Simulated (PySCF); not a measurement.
C3H2Cl2: energy and gradient calculation

The run: energy and gradient calculation of C3H2Cl2, SMILES C#CC(Cl)Cl. Method and program: CASSCF/MINAO, RHF (PySCF 2.14.0).

The atoms were displaced at random from an optimised geometry. Figures and captions count atoms from 1; the log counts them from 0 in places.

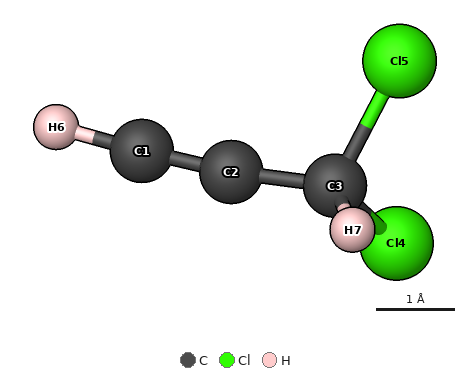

The structure as given in the input (ball-and-stick view, seen at a tilt; atoms are numbered from 1 in the order of the input).

Results in brief:

| quantity | value |
| --- | --- |
| outcome | converged |
| total energy | −1033.423898 hartree |
| SCF energy | −1033.381946 hartree |
| CASSCF energy | −1033.423898 hartree |
| correlation energy | −0.041952 hartree |
| basis functions | 35 |
| largest force | 5.514 eV/Å |
| HOMO of the SCF reference | −12.62 eV |
| LUMO of the SCF reference | 2.21 eV |
| hardware | 1 thread of Intel Xeon @ 2.50GHz (Skylake/Cascade Lake), 189 GiB of memory available, shared host |
| wall time | 53 s |
| peak memory | 0.17 GiB |

Input (input.py):
```python
import numpy
from pyscf import gto, scf, mcscf

system = gto.M(
    atom='''
C      0.114127    -0.277146     1.702189
C      0.082553    -0.224632     0.482388
C      0.094355    -0.025630    -0.908748
Cl    -1.476308    -0.652201    -1.487470
Cl     0.032199     1.754209    -1.303924
H      0.191077    -0.276922     2.871935
H      0.928484    -0.445892    -1.504151
''',
    verbose=3,
    basis='minao',
    spin=0,
    max_memory=1860,
)

calc0 = system.RHF()
calc0 = calc0.density_fit(auxbasis='aug-cc-pvtz-jkfit')
calc0.kernel()

uhf = scf.addons.convert_to_uhf(calc0)
uhf.kernel(uhf.make_rdm1(uhf.stability()[0], uhf.mo_occ))
noons, natorbs = mcscf.addons.make_natural_orbitals(uhf)
print('natural occupations', numpy.round(noons[:40], 4))
cas = mcscf.CASSCF(calc0, 6, 4)
cas.fix_spin_(ss=0.0)
cas.kernel(natorbs)
e_tot = cas.e_tot
print('E(%s) = %.9f' % ('CASSCF', e_tot))
grad = cas.nuc_grad_method().kernel()
calc0.analyze()
```

Launched with:
```bash
OMP_NUM_THREADS=1 python input.py
```

Log:
```
converged SCF energy = -1033.38194590092
<class 'pyscf.df.df_jk.DFUHF'> wavefunction is stable in the internal stability analysis
converged SCF energy = -1033.38194590093  <S^2> = -3.5527137e-14  2S+1 = 1
natural occupations [ 2.  2.  2.  2.  2.  2.  2.  2.  2.  2.  2.  2.  2.  2.  2.  2.  2.  2.
  2.  2.  2.  2.  2.  2.  2.  2.  2.  0.  0. -0. -0. -0. -0. -0. -0.]
CASSCF energy = -1033.42389768453
CASCI E = -1033.42389768453  E(CI) = -4.82654301521848  S^2 = 0.0000000
E(CASSCF) = -1033.423897685
--------------- DFCASSCF gradients ---------------
         x                y                z
0 C    -0.0027828724     0.0021195095    -0.0477417909
1 C    -0.0248292414     0.0106952684    -0.0760168772
2 C     0.0000522027    -0.0174839416     0.0455386582
3 Cl     0.0850951670     0.0492855816     0.0427371056
4 Cl    -0.0110161726    -0.0772919442     0.0131113955
5 H     0.0023915071     0.0025455156    -0.0010565097
6 H    -0.0489105903     0.0301300106     0.0234280185
----------------------------------------------
**** MO energy ****
MO #1   energy= -104.886887392608  occ= 2
MO #2   energy= -104.884647985607  occ= 2
MO #3   energy= -11.5406625673694  occ= 2
MO #4   energy= -11.4781565382923  occ= 2
MO #5   energy= -11.4705590986237  occ= 2
MO #6   energy= -10.6144300547943  occ= 2
MO #7   energy= -10.6113998102024  occ= 2
MO #8   energy= -8.08210924437933  occ= 2
MO #9   energy= -8.07902816695175  occ= 2
MO #10  energy= -8.07636511538057  occ= 2
MO #11  energy= -8.07627940913876  occ= 2
MO #12  energy= -8.07349461921289  occ= 2
MO #13  energy= -8.07341234292489  occ= 2
MO #14  energy= -1.26637532716358  occ= 2
MO #15  energy= -1.12529378156302  occ= 2
MO #16  energy= -1.11607100380244  occ= 2
MO #17  energy= -0.981301208556072 occ= 2
MO #18  energy= -0.793837938897055 occ= 2
MO #19  energy= -0.737701620282662 occ= 2
MO #20  energy= -0.668454280892441 occ= 2
MO #21  energy= -0.632506045838007 occ= 2
MO #22  energy= -0.524077723299275 occ= 2
MO #23  energy= -0.512442413446583 occ= 2
MO #24  energy= -0.489023868042916 occ= 2
MO #25  energy= -0.481597090415998 occ= 2
MO #26  energy= -0.471845061640886 occ= 2
MO #27  energy= -0.463935300553632 occ= 2
MO #28  energy= 0.0810827392459141 occ= 0
MO #29  energy= 0.10535864140511   occ= 0
MO #30  energy= 0.209219261169843  occ= 0
MO #31  energy= 0.257505144288244  occ= 0
MO #32  energy= 0.290237408040424  occ= 0
MO #33  energy= 0.419224322322879  occ= 0
MO #34  energy= 0.522805747172747  occ= 0
MO #35  energy= 1.21457416185237   occ= 0
 ** Mulliken atomic charges  **
charge of    0C =     -0.16761
charge of    1C =     -0.07325
charge of    2C =     -0.19157
charge of    3Cl =      0.02542
charge of    4Cl =      0.01376
charge of    5H =      0.20757
charge of    6H =      0.18568
Dipole moment(X, Y, Z, Debye):  1.13831, -0.61109,  1.06374
```

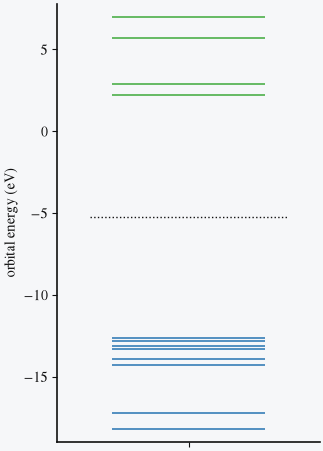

Orbital energies near the frontier (SCF reference); the dotted line parts filled from empty levels, and levels within 0.02 eV of each other stand side by side. Highest filled −12.62 eV, lowest empty 2.21 eV, 14.83 eV apart.
